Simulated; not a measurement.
# Lattice vibrations of YC along high-symmetry lines

YC, cubic, space group Fm3̄m (No. 225); a = 5.033 Å. The phonons were computed with PBEsol by density-functional perturbation theory on 4 × 4 × 4 wavevectors (a plane-wave cutoff of 420 eV and 16 × 16 × 16 k-points), at the computed lattice constants. Acoustic and optical branches have colours of their own. The density of states is smoothed a little.

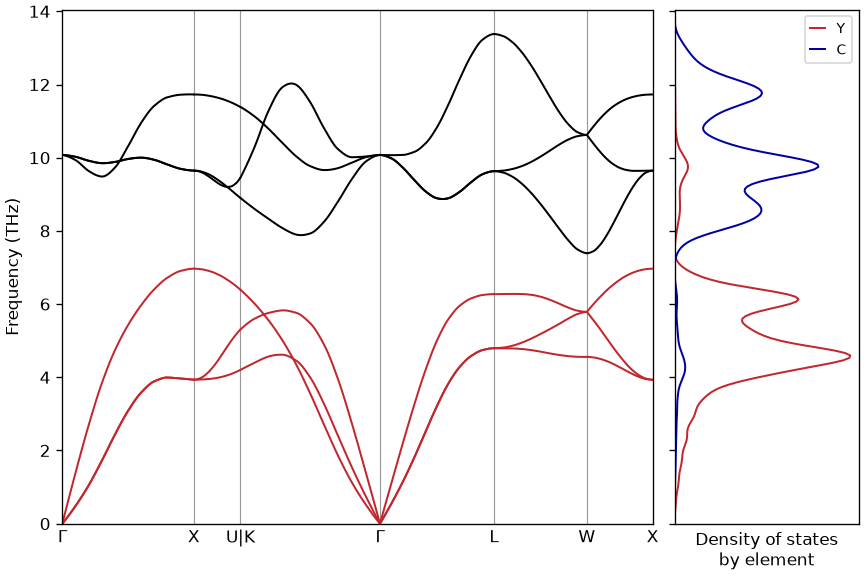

The primitive cell holds two atoms, which makes six branches: three acoustic ones and three optical ones. The highest frequency on these lines is 13.38 THz, at L. In the lowest 30 % of the frequency range Y has 90 % of the density of states, in the highest quarter C has 98 %. The zero-point energy comes to 46.2 meV per atom.

This is a hypothetical crystal: its structure was drawn up for calculations, not measured.

The run (DFPT phonons, PBEsol, YC, 2 atoms, k-mesh 16×16×16, cutoff 420 eV, q-mesh 4×4×4) took 3.7 min on 4 threads of Arm Neoverse V2, shared host.
